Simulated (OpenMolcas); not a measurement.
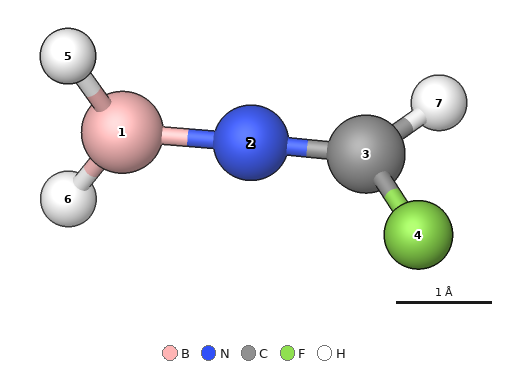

**Figure 1.** The structure as given in the input (ball-and-stick view, seen at a tilt; atoms are numbered from 1 in the order of the input). Bond lengths as drawn: B–H 1.20 Å, B–N 1.36 Å, C–F 1.34 Å, C–H 1.09 Å and C–N 1.22 Å.

Single-point calculation, with input and output: CH3BFN (part 1 of 3)

- system: CH3BFN
- method: CASSCF/ANO-RCC-VDZP, DKH2 (OpenMolcas 26.06)

The geometry comes from this level: PBE0-D4/def2-TZVP.

## What the program printed
```
--- Start Module: gateway ---

                                              &GATEWAY

                       available to each process: 1.9 GB of memory, 1 thread

++    Symmetry information:
      ---------------------

                    Character Table for C1

                             E
                    a        1  x, y, xy, Rz, z, xz, Ry, yz, Rx, I
--

++    Basis set information:
      ----------------------

      Basis set label: B.ANO-RCC...2S1P.

      Electronic valence basis set:
      ------------------
      Associated Effective Charge   5.000000 au
      Associated Actual Charge      5.000000 au
      Nuclear Model: Point charge

      Shell  nPrim  nBasis  Cartesian Spherical Contaminant
         s      14       2        X
         p       9       1        X

      Basis set label: N.ANO-RCC...2S1P.

      Electronic valence basis set:
      ------------------
      Associated Effective Charge   7.000000 au
      Associated Actual Charge      7.000000 au
      Nuclear Model: Point charge

      Shell  nPrim  nBasis  Cartesian Spherical Contaminant
         s      14       2        X
         p       9       1        X

      Basis set label: C.ANO-RCC...2S1P.

      Electronic valence basis set:
      ------------------
      Associated Effective Charge   6.000000 au
      Associated Actual Charge      6.000000 au
      Nuclear Model: Point charge

      Shell  nPrim  nBasis  Cartesian Spherical Contaminant
         s      14       2        X
         p       9       1        X

      Basis set label: F.ANO-RCC...2S1P.

      Electronic valence basis set:
      ------------------
      Associated Effective Charge   9.000000 au
      Associated Actual Charge      9.000000 au
      Nuclear Model: Point charge

      Shell  nPrim  nBasis  Cartesian Spherical Contaminant
         s      14       2        X
         p       9       1        X

      Basis set label: H.ANO-RCC...1S.

      Electronic valence basis set:
      ------------------
      Associated Effective Charge   1.000000 au
      Associated Actual Charge      1.000000 au
      Nuclear Model: Point charge

      Shell  nPrim  nBasis  Cartesian Spherical Contaminant
         s       8       1        X
--

++    Molecular structure info:
      -------------------------

                    ************************************************
                    **** Cartesian Coordinates / bohr, angstrom ****
                    ************************************************

     Center  Label                x              y              z                     x              y              z
        1      B1              -0.908013       2.059424       1.078845             -0.480500       1.089800       0.570900
        2      N2               0.035149      -0.015874      -0.125667              0.018600      -0.008400      -0.066500
        3      C3               0.882124      -1.902765      -1.155945              0.466800      -1.006900      -0.611700
        4      F4               1.398208      -4.028896       0.114706              0.739900      -2.132000       0.060700
        5      H5               0.537438       3.584999       1.908434              0.284400       1.897100       1.009900
        6      H6              -3.148851       2.294505       1.246841             -1.666300       1.214200       0.659800
        7      H7               1.319407      -2.120273      -3.153953              0.698200      -1.122000      -1.669000

                    ***************************************
                    *    InterNuclear Distances / bohr    *
                    ***************************************

               1 B1            2 N2            3 C3            4 F4            5 H5            6 H6
    1 B1       0.000000
    2 N2       2.578228        0.000000
    3 C3       4.888540        2.310671        0.000000
    4 F4       6.581478        4.245004        2.530085        0.000000
    5 H5       2.259409        4.166071        6.294823        7.869548        0.000000
    6 H6       2.259389        4.166471        6.295969        7.870380        3.961288        0.000000
    7 H7       6.351995        3.904911        2.056832        3.785919        7.667423        7.669588

               7 H7
    7 H7       0.000000

                    *******************************************
                    *    InterNuclear Distances / angstrom    *
                    *******************************************

               1 B1            2 N2            3 C3            4 F4            5 H5            6 H6
    1 B1       0.000000
    2 N2       1.364340        0.000000
    3 C3       2.586904        1.222754        0.000000
    4 F4       3.482768        2.246359        1.338863        0.000000
    5 H5       1.195628        2.204590        3.331077        4.164386        0.000000
    6 H6       1.195617        2.204802        3.331683        4.164826        2.096223        0.000000
    7 H7       3.361331        2.066390        1.088429        2.003422        4.057425        4.058571

               7 H7
    7 H7       0.000000

                    **************************************
                    *    Valence Bond Angles / degree    *
                    **************************************
                          Atom centers                 Phi
                      2 N2       1 B1       5 H5       118.75
                      2 N2       1 B1       6 H6       118.77
                      5 H5       1 B1       6 H6       122.48
                      1 B1       2 N2       3 C3       178.61
                      2 N2       3 C3       4 F4       122.48
                      2 N2       3 C3       7 H7       126.68
                      4 F4       3 C3       7 H7       110.83

           ***************************************************************
           *              Valence Dihedral Angles / degree               *
           ***************************************************************
                    Atom centers                       Phi1     Phi2     Theta
           3 C3       2 N2       1 B1       5 H5        178.61   118.75    89.27
           3 C3       2 N2       1 B1       6 H6        178.61   118.77   -91.34
           1 B1       2 N2       3 C3       4 F4        178.61   122.48     1.06
           1 B1       2 N2       3 C3       7 H7        178.61   126.68  -178.91
--

            Nuclear Potential Energy            101.27701380 au

--- Stop Module: gateway /rc=_RC_ALL_IS_WELL_ ---

--- Start Module: seward ---

                                              &SEWARD

                       available to each process: 1.9 GB of memory, 1 thread

               SEWARD will generate:
                  Multipole Moment integrals up to order  2
                  Kinetic Energy integrals
                  Nuclear Attraction integrals (point charge)
                  One-Electron Hamiltonian integrals
                  Velocity integrals
                  Relativistic Douglas-Kroll-Hess integrals:
                    - Parametrization         : EXP
                    - DKH order of Hamiltonian: 2
                    - DKH order of Properties : 0
                         - multipole moment operators
                         - electric potential operators
                         - contact operators
                  Orbital angular momentum around (  0.4462  -1.2389  -0.0266 )
                  Velocity quadrupole around (  0.4462  -1.2389  -0.0266 )
                  Atomic mean-field integrals
                  Two-Electron Repulsion integrals

                   Integrals are discarded if absolute value <: 1.00E-14
                   Integral cutoff threshold is set to       <: 1.00E-16

            Nuclear Potential Energy            101.27701380 au

      Basis set specifications :
      Symmetry species         a
      Basis functions           23

--- Stop Module: seward /rc=_RC_ALL_IS_WELL_ ---
--- Module seward spent 1 second ---

--- Start Module: rasscf ---

                                              &RASSCF

                       available to each process: 1.9 GB of memory, 1 thread

      Header of the ONEINT file:
      --------------------------

      OrdInt status: non-squared

      Cartesian coordinates in angstrom:
      -----------------------------------------------------
      No.  Label        X            Y            Z
      -----------------------------------------------------
       1   B1        -0.48050000   1.08980000   0.57090000
       2   N2         0.01860000  -0.00840000  -0.06650000
       3   C3         0.46680000  -1.00690000  -0.61170000
       4   F4         0.73990000  -2.13200000   0.06070000
       5   H5         0.28440000   1.89710000   1.00990000
       6   H6        -1.66630000   1.21420000   0.65980000
       7   H7         0.69820000  -1.12200000  -1.66900000
      -----------------------------------------------------
      Nuclear repulsion energy =  101.27701380

++    Wave function specifications:
      -----------------------------

      Number of closed shell electrons          28
      Number of electrons in active shells       2
      Max number of holes in RAS1 space          0
      Max nr of electrons in RAS3 space          0
      Number of inactive orbitals               14
      Number of active orbitals                  2
      Number of secondary orbitals               7
      Spin quantum number                      0.0
      State symmetry                             1
--

++    Orbital specifications:
      -----------------------

      Symmetry species                           1
                                                 a
      Frozen orbitals                            0
      Inactive orbitals                         14
      Active orbitals                            2
      RAS1 orbitals                              0
      RAS2 orbitals                              2
      RAS3 orbitals                              0
      Secondary orbitals                         7
      Deleted orbitals                           0
      Number of basis functions                 23
--

++    CI expansion specifications:
      ----------------------------

      Number of CSFs                             3
      Number of spin combinations                3
      Number of determinants                     4
      Number of root(s) required                 1
      Root chosen for geometry opt.              1
      CI root used                               1

      highest root included in the CI            1
      max. size of the explicit Hamiltonian      3
--

++    Optimization specifications:
      ----------------------------

      RASSCF algorithm: Conventional
      Maximum number of macro iterations       200
      Maximum number of SX iterations          100
      Threshold for RASSCF energy            1.000E-08
      Threshold for max MO rotation          1.000E-01
      Threshold for max BLB element          1.000E-04
      Level shift parameter                  5.000E-01
      Make Quasi-Newton update
--

      The MO-coefficients are taken from the file:
      step1.LocOrb
      Title:Localised orbitals

      Total molecular charge    0.00

      Molecular orbitals exchanged:
        In symmetry  1 :  13  15
        In symmetry  1 :  16  23

      ************************************************************************************************************************
      *                                            Wave function control section                                             *
      ************************************************************************************************************************

                                         RASSCF iterations: Energy and convergence statistics
                                         ----------------------------------------------------

          iter iter root      energy       change     param      element    value   shift minimum  type update hh:mm:ss
 Nr of preliminary CI iterations:   1
        1   1    7    1  -218.10908285    0.00E+00   1.98E-01*   7  16 1  4.35E-04*  0.00   0.00    SX    NO    0:00:00
        2   1    7    1  -218.10942611   -3.43E-04*  9.83E-02    7  16 1  4.27E-04*  0.00   0.00    SX    NO    0:00:00
        3   1    7    1  -218.10956014   -1.34E-04* -5.32E-02    7  16 1  2.65E-04*  0.00   0.00    SX    NO    0:00:00
        4   1    6    1  -218.10959847   -3.83E-05* -2.94E-02   15  17 1 -1.40E-04*  0.00   0.00    SX    NO    0:00:00
        5   1    7    1  -218.10961454   -1.61E-05* -3.02E-01*  16  17 1 -2.23E-04*  0.00   2.50    QN   YES    0:00:00
        6   1    8    1  -218.10957986    3.47E-05*  4.93E-01*  16  17 1 -1.50E-03*  0.00   2.50    QN   YES    0:00:00
        7   1   19    1  -218.11969625   -1.01E-02* -4.23E-01*  16  17 1 -1.46E-02*  0.00   0.00    SX    NO    0:00:00
        8   1   11    1  -218.13360159   -1.39E-02* -2.06E-01*  16  17 1 -8.60E-03*  0.00   1.17    QN   YES    0:00:00
        9   1    9    1  -218.13660639   -3.00E-03* -6.56E-02    6  15 1  1.40E-02*  0.00   1.16    QN   YES    0:00:00
       10   1    9    1  -218.13852196   -1.92E-03* -2.03E-01*   6  15 1  1.40E-02*  0.00   2.50    QN   YES    0:00:00
       11   1    9    1  -218.14310244   -4.58E-03* -9.31E-02    6  15 1  8.72E-03*  0.00   1.30    QN   YES    0:00:00
       12   1    8    1  -218.14400048   -8.98E-04*  2.39E-02    6  17 1  2.11E-03*  0.00   1.14    QN   YES    0:00:00
       13   1    8    1  -218.14410661   -1.06E-04*  4.71E-03   15  18 1 -1.34E-03*  0.00   1.10    QN   YES    0:00:00
       14   1    8    1  -218.14412983   -2.32E-05*  3.91E-03    8  15 1  4.44E-04*  0.00   1.84    LS   YES    0:00:00
       15   1    8    1  -218.14413524   -5.41E-06*  2.38E-03    7  21 1  9.61E-04*  0.00   0.93    QN   YES    0:00:00
       16   1    7    1  -218.14414013   -4.89E-06*  1.35E-03   15  18 1  2.77E-04*  0.00   1.30    QN   YES    0:00:00
       17   1    6    1  -218.14414098   -8.55E-07* -5.08E-04    6  17 1  1.23E-04*  0.00   1.06    QN   YES    0:00:00
       18   1    6    1  -218.14414106   -8.06E-08* -1.03E-04    7  21 1 -5.67E-05   0.00   0.97    QN   YES    0:00:00
       19   1    5    1  -218.14414108   -1.23E-08*  1.32E-04   14  16 1  1.80E-05   0.00   1.69    QN   YES    0:00:00
       20   1    5    1  -218.14414108   -4.26E-09   8.80E-05   15  18 1 -9.63E-06   0.00   1.29    QN   YES    0:00:00
      Convergence after 20 iterations
       21   1    5    1  -218.14414108   -1.48E-09   8.80E-05   10  18 1  7.23E-06   0.00   1.29    QN   YES    0:00:00

      ************************************************************************************************************************
                                                      Wave function printout:
                       occupation of active orbitals, and spin coupling of open shells (u,d: Spin up or down)
      ************************************************************************************************************************

      Note: transformation to natural orbitals
      has been made, which may change the order of the CSFs.

      printout of CI-coefficients larger than  0.05 for root  1
      energy=    -218.144141
      conf/sym  11     Coeff  Weight
             1  20   0.97659 0.95373
             3  02  -0.21510 0.04627

      Natural orbitals and occupation numbers for root  1
      sym 1:   1.907463   0.092537

      ************************************************************************************************************************
      *                                                    Final results                                                     *
      ************************************************************************************************************************

++    Final optimization conditions:
      ------------------------------

      Average CI energy                            -218.14414108
      RASSCF energy for state  1                   -218.14414108
      Super-CI energy                                -0.00000000
      RASSCF energy change                           -0.00000000
      Max change in MO coefficients              -6.701E-05
      Max non-diagonal density matrix element     8.797E-05
      Maximum BLB matrix element                  7.227E-06
      (orbital pair  10,  18 in symmetry   1)
      Norm of electronic gradient            1.710E-05
--

      Final state energy(ies):
      ------------------------

::    RASSCF root number  1 Total energy:   -218.14414108
      Von Neumann Entropy (Root   1) =  0.27033

      Mulliken population analysis for root number:  1
      -----------------------------------------------

++    Molecular charges:
      ------------------

      Mulliken charges per centre
      ---------------------------

                B1      N2      C3      F4      H5      H6      H7
      Total    4.8754  7.3498  5.7573  9.3122  0.9576  0.9576  0.7901

      N-E      0.1246 -0.3498  0.2427 -0.3122  0.0424  0.0424  0.2099

      Total electronic charge=   30.000000

      Total            charge=   -0.000000
--

      Expectation values of various properties for root number:  1
      -----------------------------------------------------------

++    Molecular properties:
      ---------------------

      Charge (e):
                      =   -0.0000
      Dipole Moment (debye):
      Origin of the operator (angstrom)=    0.2361   -0.6556   -0.0141
                   X=  1.0712E-01               Y=  4.9540E-01               Z= -1.5566E+00           Total=  1.6370E+00
      Quadrupole Moment (debye*angstrom):
      Origin of the operator (angstrom)=    0.2361   -0.6556   -0.0141
                  XX= -2.7249E+01              XY=  1.0771E+00              XZ= -5.5750E-01              YY= -3.0168E+01
                  YZ=  2.3300E-01              ZZ= -2.4333E+01
      In traceless form (debye*angstrom)
                  XX=  2.1113E-03              XY=  1.6156E+00              XZ= -8.3625E-01              YY= -4.3777E+00
                  YZ=  3.4950E-01              ZZ=  4.3756E+00
--

      LoProp population analysis for root number:  1
      -----------------------------------------------

++    LoProp analysis:
      ----------------

++    Static properties:
      ------------------

      LoProp Charges per center
```

Run time: the OpenMolcas run behind this (7 atoms in its input) took 5.1 s (wall time) on one thread of Intel Xeon 6975P-C (Granite Rapids). Command: `pymolcas step2.inp > step2.log`. The host was shared, so the time is rough.
